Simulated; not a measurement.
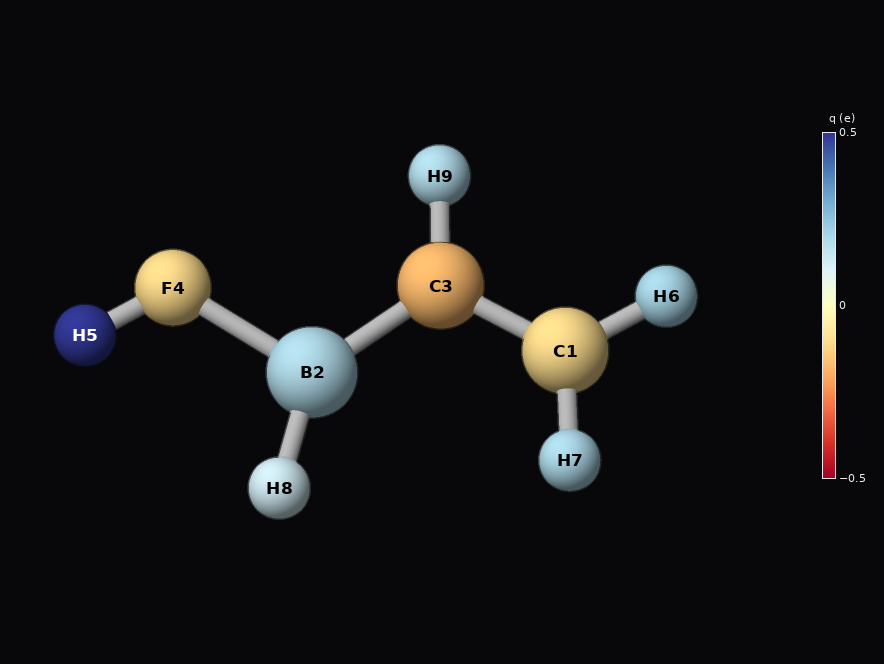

Atoms are coloured by their Mulliken charges. Charge +1, singlet. Computed geometry: PBE0-D4/def2-TZVP optimisation. No frequency run is at hand to confirm it as a minimum. Level of theory: RKS PBE0-D4/def2-TZVP.

List the Mulliken charges.

```json
{"atom": "C1", "value (e)": "−0.10"}
{"atom": "B2", "value (e)": "0.18"}
{"atom": "C3", "value (e)": "−0.17"}
{"atom": "F4", "value (e)": "−0.11"}
{"atom": "H5", "value (e)": "0.49"}
{"atom": "H6", "value (e)": "0.20"}
{"atom": "H7", "value (e)": "0.19"}
{"atom": "H8", "value (e)": "0.13"}
{"atom": "H9", "value (e)": "0.18"}
```

Mulliken values depend strongly on the basis set and can even reverse the polarity of a bond.

Run time: the PBE0-D4/def2-TZVP run behind this (9 atoms in its input) took 21 s of wall time on 2 threads of Arm Neoverse V2. The host was shared, so the time is rough. The program was a development build.
